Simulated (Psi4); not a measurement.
# AuBr (SMILES [Br][Au]): M06-L/def2-SVP (core potential, sweep point 7)

Aim: the vertical ionisation energy of AuBr at M06-L/def2-SVP (core potential, sweep point 7), from 2 runs. 

Program for the calculation: Psi4 1.11.

4 further runs of the same task are left out: 4 set aside as unsound or not needed.

**1. Starting point**

AuBr has 2 atoms, charge 0, and is taken as a singlet. As SMILES, `[Br][Au]`. The shape is that of a PBE0-D4/def2-TZVP optimisation.

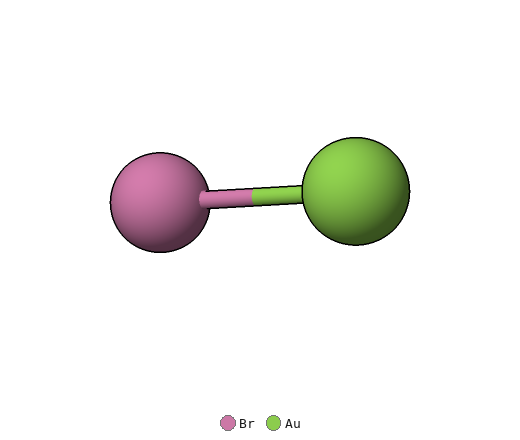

The structure, seen from a chosen angle (bromine pink, gold green).

**2. The energy at M06-L/def2-SVP (core potential, sweep point 7)**

Input file job.dat:

```
memory 1.6 GB

molecule molecule1 {
  Br     1.015100    -0.384900     0.506300
  Au    -0.985700     0.324700    -0.502200
  symmetry c1
}

set {
  basis def2-SVP
  puream true
  scf_type pk
  dft_radial_points 150
  dft_spherical_points 974
}

result, w = energy('m06-l', return_wfn=True)
```

The run is started by

```console
psi4 job.dat job.out -n 1
```

job.out:

```text
[...]
    !!!  WARNING: ECP capability is in beta. Please check occupations closely.  !!!
[...]
  Running in c1 symmetry.
[...]
  Nuclear repulsion =  149.728201059582119
[...]
  Multiplicity = 1
[...]
  Nalpha       = 27
  Nbeta        = 27
[...]
    Number of basis functions: 64
[...]
   @RKS iter   1: -2709.18402062908581   -1.40254e+00   2.27272e-02 ADIIS/DIIS
[...]
   @RKS iter  10: -2709.58409446584710   -3.87627e-09   3.25427e-07 DIIS
[...]
    Orbital Energies [Eh]
    ---------------------
    Doubly Occupied:
       1A   -482.058692     2A    -62.336270     3A    -56.060507
       4A    -56.056518     5A    -56.056518     6A     -8.679226
       7A     -6.457555     8A     -6.442692     9A     -6.442692
      10A     -4.086453    11A     -2.528202    12A     -2.524593
      13A     -2.524593    14A     -2.513441    15A     -2.513441
      16A     -2.300972    17A     -2.284043    18A     -2.284043
      19A     -0.707019    20A     -0.367271    21A     -0.323332
      22A     -0.323332    23A     -0.287561    24A     -0.287559
      25A     -0.261520    26A     -0.238645    27A     -0.238645
[...]
  @RKS Final Energy: -2709.58409446584710
   => Energetics <=
    Nuclear Repulsion Energy =            149.7282010595821191
    One-Electron Energy =               -4120.3634326993160357
    Two-Electron Energy =                1365.2982086960373636
    DFT Exchange-Correlation Energy =    -104.2470715221506055
    Empirical Dispersion Energy =           0.0000000000000000
    VV10 Nonlocal Energy =                  0.0000000000000000
    Total Energy =                      -2709.5840944658471017
[...]
 Multipole Moments:
 ------------------------------------------------------------------------------------
     Multipole            Electronic (a.u.)      Nuclear  (a.u.)        Total (a.u.)
 ------------------------------------------------------------------------------------
 L = 1.  Multiply by 2.5417464519 to convert [e a0] to [Debye]
 Dipole X            :         -0.0000017           -0.0000000           -0.0000017
 Dipole Y            :         -0.0000000            0.0000000           -0.0000000
 Dipole Z            :        -88.1340618           86.8423874           -1.2916743
 Magnitude           :                                                    1.2916743
[...]
```

Wall time 7.8 s (1 thread of Intel Xeon 6975P-C (Granite Rapids), shared host); peak memory 1.2 GiB.

**3. The doublet cation, same level**

Input file calc.in:

```
memory 1.6 GB

molecule {
  1 2
  Br     1.015100    -0.384900     0.506300
  Au    -0.985700     0.324700    -0.502200
  symmetry c1
}

set {
  basis def2-SVP
  reference uks
  puream true
  scf_type pk
  dft_radial_points 150
  dft_spherical_points 974
  maxiter 150
}

energy('m06-l')
```

The run is started by

```console
psi4 calc.in calc.out -n 1
```

calc.out:

```text
[...]
    !!!  WARNING: ECP capability is in beta. Please check occupations closely.  !!!
[...]
  Running in c1 symmetry.
[...]
  Nuclear repulsion =  149.728201059582119
[...]
  Multiplicity = 2
[...]
  Nalpha       = 27
  Nbeta        = 26
[...]
    Number of basis functions: 64
[...]
   @UKS iter   1: -2708.72613118347545   -9.44649e-01   2.31130e-02 ADIIS/DIIS
[...]
   @UKS iter  11: -2709.22492298719953   -1.90548e-08   5.58552e-07 DIIS
[...]
   @S^2 Observed:                7.543783276E-01
[...]
    Orbital Energies [Eh]
    ---------------------
    Alpha Occupied:
       1A   -482.373642     2A    -62.649575     3A    -56.375187
       4A    -56.372078     5A    -56.368754     6A     -8.991796
       7A     -6.768859     8A     -6.762659     9A     -6.750114
      10A     -4.350447    11A     -2.842407    12A     -2.841925
      13A     -2.832589    14A     -2.827896    15A     -2.825882
      16A     -2.567807    17A     -2.554219    18A     -2.540327
      19A     -1.017057    20A     -0.641403    21A     -0.610300
      22A     -0.585677    23A     -0.544738    24A     -0.544096
      25A     -0.539996    26A     -0.515282    27A     -0.511045
    Alpha Virtual:
[...]
  @UKS Final Energy: -2709.22492298719953
   => Energetics <=
    Nuclear Repulsion Energy =            149.7282010595821191
    One-Electron Energy =               -4104.7121766168847898
    Two-Electron Energy =                1349.7170627934560798
    DFT Exchange-Correlation Energy =    -103.9580102233528862
    Empirical Dispersion Energy =           0.0000000000000000
    VV10 Nonlocal Energy =                  0.0000000000000000
    Total Energy =                      -2709.2249229871995340
[...]
 Multipole Moments:
 ------------------------------------------------------------------------------------
     Multipole            Electronic (a.u.)      Nuclear  (a.u.)        Total (a.u.)
 ------------------------------------------------------------------------------------
 L = 1.  Multiply by 2.5417464519 to convert [e a0] to [Debye]
 Dipole X            :          0.0000080           -0.0000000            0.0000080
 Dipole Y            :          0.0000001            0.0000000            0.0000001
 Dipole Z            :        -86.9768902           86.8423874           -0.1345028
 Magnitude           :                                                    0.1345028
[...]
```

It took 11 s on 1 thread of Intel Xeon 6975P-C (Granite Rapids), shared host; peak memory 1.2 GiB.

**4. Summary of results**

At M06-L/def2-SVP (core potential, sweep point 7):

| quantity | value |
| --- | --- |
| singlet AuBr: total energy | -2709.58409 Eh |
| singlet AuBr: dipole moment | 3.28 D |
| singlet AuBr: HOMO energy | -6.49 eV |
| singlet AuBr: LUMO energy | -3.96 eV |
| singlet AuBr: HOMO–LUMO gap | 2.53 eV |
| doublet cation: total energy | -2709.22492 Eh |
| doublet cation: HOMO energy (highest over α and β) | -13.56 eV |
| doublet cation: LUMO energy (lowest over α and β) | -13.17 eV |
| doublet cation: ⟨S²⟩ | 0.754 |
| vertical ionisation energy (to the doublet cation) | 9.774 eV |

**Reading.** Removing an electron at fixed nuclei costs 9.77 eV (943 kJ/mol). The negative HOMO energy of the first species, 6.49 eV, lies 3.28 eV below that difference.
